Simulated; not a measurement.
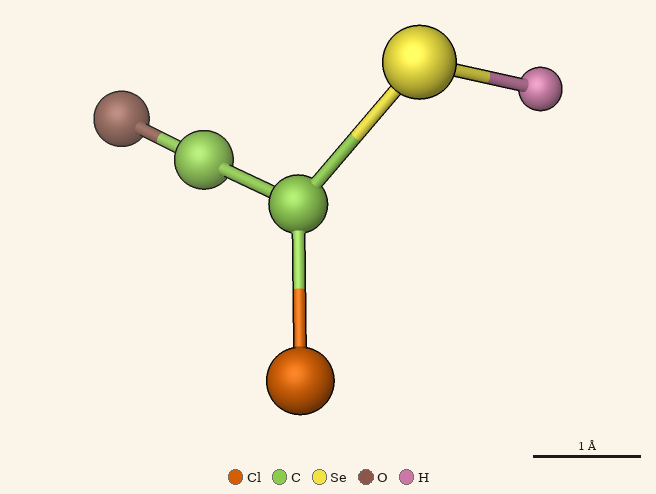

The structure as it stands in the input.

Input:

```yaml
crystal:
  periodic: [false, false, false]
  atoms:
    - {symbol: Cl, position_ang: [1.527400, -0.646348, -1.351419]}
    - {symbol: C, position_ang: [-0.044702, -0.945124, 0.749568]}
    - {symbol: C, position_ang: [0.426256, -0.099046, -0.140982]}
    - {symbol: Se, position_ang: [-0.148312, 1.676495, 0.067128]}
    - {symbol: O, position_ang: [-0.464775, -1.672934, 1.541264]}
    - {symbol: H, position_ang: [-1.253766, 1.623057, -0.911659]}
basis:
  gaussian: {orbitals: def2-SVP}
hamiltonian: {xc: {name: r2SCAN}}
md: {timestep: 1 fs, n_steps: 20, ensemble: nvt_nose_hoover, temperature: 1000, initial_velocities: maxwell_boltzmann, seed: 667}
```

It was started with:

```sh
dft run in.yaml --threads 4 --pin off --events-out ev --progress --plain --max-ram 10444MiB
```

Result (its end):

```
mean field -81989.54297875 eV, -3013.0601299610 hartree, gradient 1.3e-5 eV, S^2 0.000000; 1 other end points of the search recorded, 0 dependent functions left out
the calculation of the forces begins
reference -81989.54298502 eV, -3013.0601301912 hartree; 36, 36 occupied and 61, 61 virtual orbitals, 1058 factors
md step    20: t =    20.00 fs  T =   318.4 K  F+E_penalty+E_count = -81989.54297875 eV  E_kin = 0.164620 eV  conserved = -81989.38096946 eV  (32 SCF iters)
Total energy: -81989.54298502 eV, -3013.0601301912 hartree
Atom 0 at     1.516359    -0.688827    -1.351171 Å, force     0.135554     0.330244     0.134861 eV/Å
Atom 1 at    -0.051747    -0.905189     0.753428 Å, force    -0.598974    -2.941073     1.711605 eV/Å
Atom 2 at     0.439986    -0.041332    -0.134161 Å, force    -0.315784    -1.329444     0.490801 eV/Å
Atom 3 at    -0.167597     1.693204     0.072905 Å, force     0.293915     1.305523    -0.251937 eV/Å
Atom 4 at    -0.409976    -1.754328     1.533770 Å, force     0.849778     2.691718    -2.152892 eV/Å
Atom 5 at    -0.304032     1.936221    -1.381313 Å, force    -0.364489    -0.056968     0.067561 eV/Å
Dipole moment:    -0.061609     0.285224    -0.194051 e Å
```

The run converged.

Cost: the run behind this (6 atoms in its input) took 22 s (wall time) on 4 threads of Intel Xeon Platinum 8488C. The host was shared, and the program was a development build.
